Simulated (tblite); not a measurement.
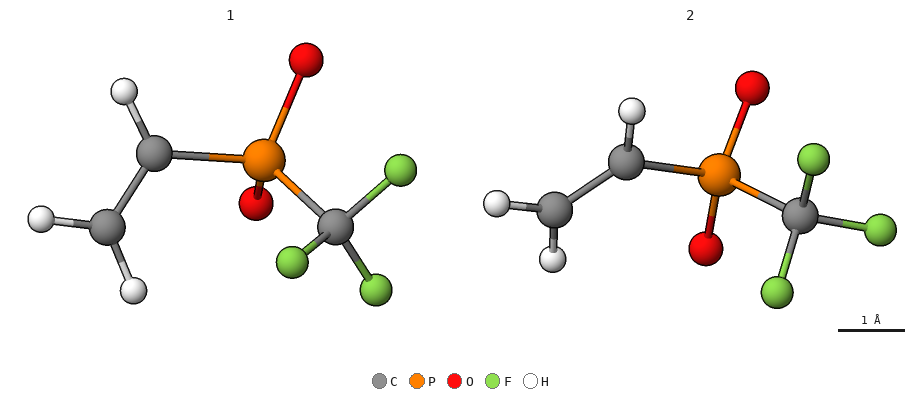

Two geometries of C₃H₃F₃O₂P (charge −1), drawn at one scale. One is the start of a relaxation, the other its converged end. The picture is a ball-and-stick view, seen from a free direction.

Method: GFN2-xTB geometry optimisation, gas phase (tblite). 

**Which one is relaxed?**

Structure 2 is the relaxed one. The largest move after the best rigid fit is that of an F atom, 1.16 Å. Largest moves by element: F 1.16 Å, H 1.02 Å, O 0.72 Å, P 0.36 Å, C 0.34 Å. Near-neighbour distances that change, for instance: O–P 1.664 → 1.482 Å, C–P 1.800 → 1.917 Å, C–F 1.402 → 1.352 Å, C–P 1.795 → 1.834 Å. Among the angles between lasting bonds that change: C–P–C 112.4° → 95.0°, O–P–O 108.4° → 121.6°, P–C–F 106.6° → 114.9°. Groups turn about C–P by about 55°, C–P by about 50°. After 118 geometry steps the energy has fallen by 152.4 kJ/mol. The run took 0.72 s on 1 thread of Arm Neoverse V1 (shared host).
